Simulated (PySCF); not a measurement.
# Core-level calculation, with input and output: Si₄H₁₀

Si₄H₁₀ (tetrasilane), SMILES [SiH3][SiH2][SiH2][SiH3], computed with delta-SCF UKS SCAN, pcX-1 on the ionised atom, pcseg-1 elsewhere, spin-free X2C (PySCF 2.14.0).

Figures and captions count atoms from 1; the log counts them from 0 in places.

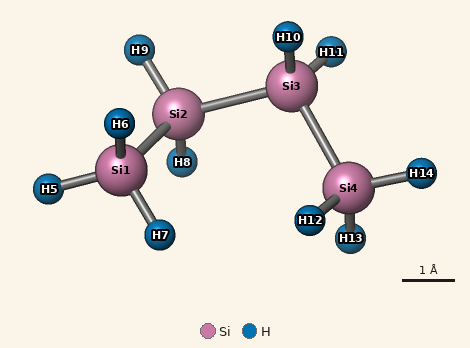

Figure 1. The structure (ball-and-stick view, seen at a tilt; atoms are numbered from 1 in the order of the input). Bond lengths as drawn: H–Si 1.50 Å and Si–Si 2.35 Å.

The input
```
{"job": {"kind": "xps", "basis": "pcX-1"}, "charge": 0, "multiplicity": 1}
Si     1.991801     1.031695     0.844348
Si     1.285089    -0.918902    -0.250793
Si    -0.975781    -1.293533     0.251850
Si    -2.219729     0.591012    -0.383625
H      3.432653     1.318904     0.566569
H      1.803143     0.876078     2.319813
H      1.169433     2.190399     0.377696
H      1.437174    -0.741224    -1.730156
H      2.124704    -2.082199     0.178068
H     -1.119356    -1.506854     1.727496
H     -1.486929    -2.509635    -0.456552
H     -1.726651     1.789207     0.363332
H     -2.044895     0.837140    -1.848497
H     -3.674634     0.405529    -0.093139
```

The first line tells a small driver script what to run in PySCF; the rest is the geometry in Å.

Command:
```bash
OMP_NUM_THREADS=1 python <driver script> task.json out
```

Output
```
ground state, core basis on atom 0 (Si), 144 functions
  cycle   1  E = -1166.20283157  |g| = 1.38e-01
  cycle   2  E = -1166.20866533  |g| = 5.09e-02
  cycle   3  E = -1166.20933424  |g| = 2.90e-02
  cycle   4  E = -1166.20966265  |g| = 3.67e-03
  cycle   5  E = -1166.20967117  |g| = 9.46e-04
  cycle   6  E = -1166.20967202  |g| = 1.94e-04
  E(ground) = -1166.29275526 Eh
hole in Si 1s of atom 0
  cycle   1  E = -1097.28420510  |g| = 4.35e+00
  cycle   2  E = -1097.44837453  |g| = 2.06e+00
  cycle   3  E = -1098.03636048  |g| = 6.58e-01
  cycle   4  E = -1098.31060717  |g| = 2.28e-01
  cycle   5  E = -1098.35228724  |g| = 4.45e-02
  cycle   6  E = -1098.35366309  |g| = 1.86e-02
  cycle   7  E = -1098.35397555  |g| = 2.67e-03
  cycle   8  E = -1098.35398084  |g| = 8.73e-04
  cycle   9  E = -1098.35398211  |g| = 2.02e-04
  E(ion) = -1098.44513827 Eh   <S^2> = 0.7524   hole on atom = 1.000   binding energy = 1846.228 eV
hole in Si 2p of atom 0
  cycle   1  E = -1161.93922354  |g| = 1.23e+00
  cycle   2  E = -1161.82789012  |g| = 1.04e+00
  cycle   3  E = -1162.23865964  |g| = 1.97e-01
  cycle   4  E = -1162.26868949  |g| = 7.05e-02
  cycle   5  E = -1162.27276262  |g| = 1.66e-02
  cycle   6  E = -1162.27299578  |g| = 3.06e-03
  cycle   7  E = -1162.27300663  |g| = 8.10e-04
  cycle   8  E = -1162.27301039  |g| = 3.44e-04
  E(ion) = -1162.36743067 Eh   <S^2> = 0.7528   hole on atom = 1.002   binding energy = 106.814 eV
  2p3/2 = 106.609 eV   2p1/2 = 107.229 eV
ground state, core basis on atom 1 (Si), 144 functions
  cycle   1  E = -1166.20934560  |g| = 1.81e-01
  cycle   2  E = -1166.20943893  |g| = 3.42e-02
  cycle   3  E = -1166.20952409  |g| = 2.49e-02
  cycle   4  E = -1166.20979061  |g| = 5.00e-03
  cycle   5  E = -1166.20980119  |g| = 6.35e-04
  cycle   6  E = -1166.20980065  |g| = 6.87e-05
  E(ground) = -1166.29250683 Eh
hole in Si 1s of atom 1
  cycle   1  E = -1097.28573113  |g| = 4.35e+00
  cycle   2  E = -1097.33734716  |g| = 2.12e+00
  cycle   3  E = -1097.91013793  |g| = 7.67e-01
  cycle   4  E = -1098.30910082  |g| = 2.66e-01
  cycle   5  E = -1098.36618178  |g| = 3.64e-02
  cycle   6  E = -1098.36692568  |g| = 1.59e-02
  cycle   7  E = -1098.36712730  |g| = 3.84e-03
  cycle   8  E = -1098.36714133  |g| = 1.50e-03
  cycle   9  E = -1098.36714316  |g| = 3.17e-04
  E(ion) = -1098.45793116 Eh   <S^2> = 0.7527   hole on atom = 1.000   binding energy = 1845.873 eV
hole in Si 2p of atom 1
  cycle   1  E = -1161.94132755  |g| = 1.23e+00
  cycle   2  E = -1161.72220703  |g| = 1.13e+00
  cycle   3  E = -1162.23351917  |g| = 2.39e-01
  cycle   4  E = -1162.27945684  |g| = 7.51e-02
  cycle   5  E = -1162.28403695  |g| = 9.66e-03
  cycle   6  E = -1162.28410896  |g| = 3.52e-03
  cycle   7  E = -1162.28412027  |g| = 6.20e-04
  cycle   8  E = -1162.28412097  |g| = 2.87e-04
  E(ion) = -1162.37813528 Eh   <S^2> = 0.7520   hole on atom = 1.002   binding energy = 106.515 eV
  2p3/2 = 106.307 eV   2p1/2 = 106.927 eV
```

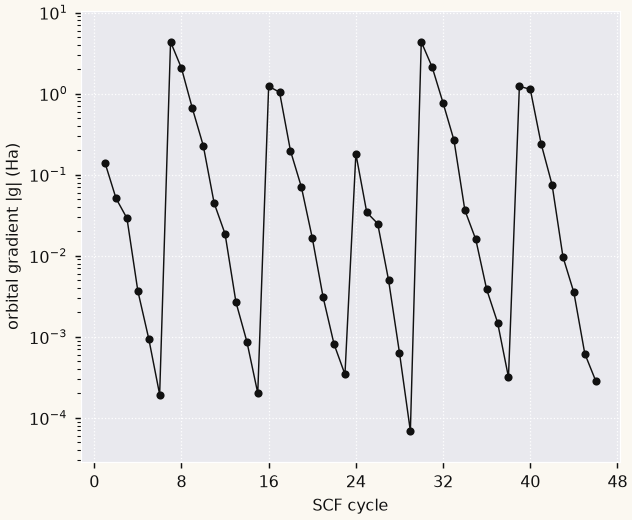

Figure 2. Convergence of the self-consistent field: orbital gradient |g| against the SCF cycle. All cycles printed in the log are drawn one after another.

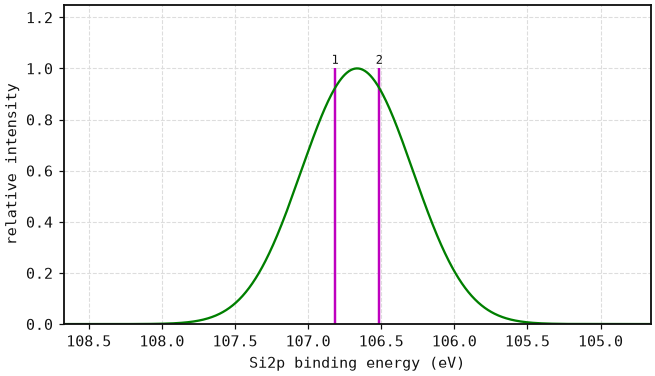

Figure 3. Si2p binding energies by ΔSCF of the atoms computed, labelled by atom number, with a Gaussian envelope of 0.8 eV full width. They run from 106.51 eV (atom 2) to 106.82 eV (atom 1).

Results in brief

| quantity | value |
| --- | --- |
| outcome | converged |
| hardware | 1 CPU thread, shared host |
| wall time | 20 s |
| peak memory | 0.45 GiB |

Hardware used: one thread of Arm Neoverse V1. The machine was shared with other jobs.
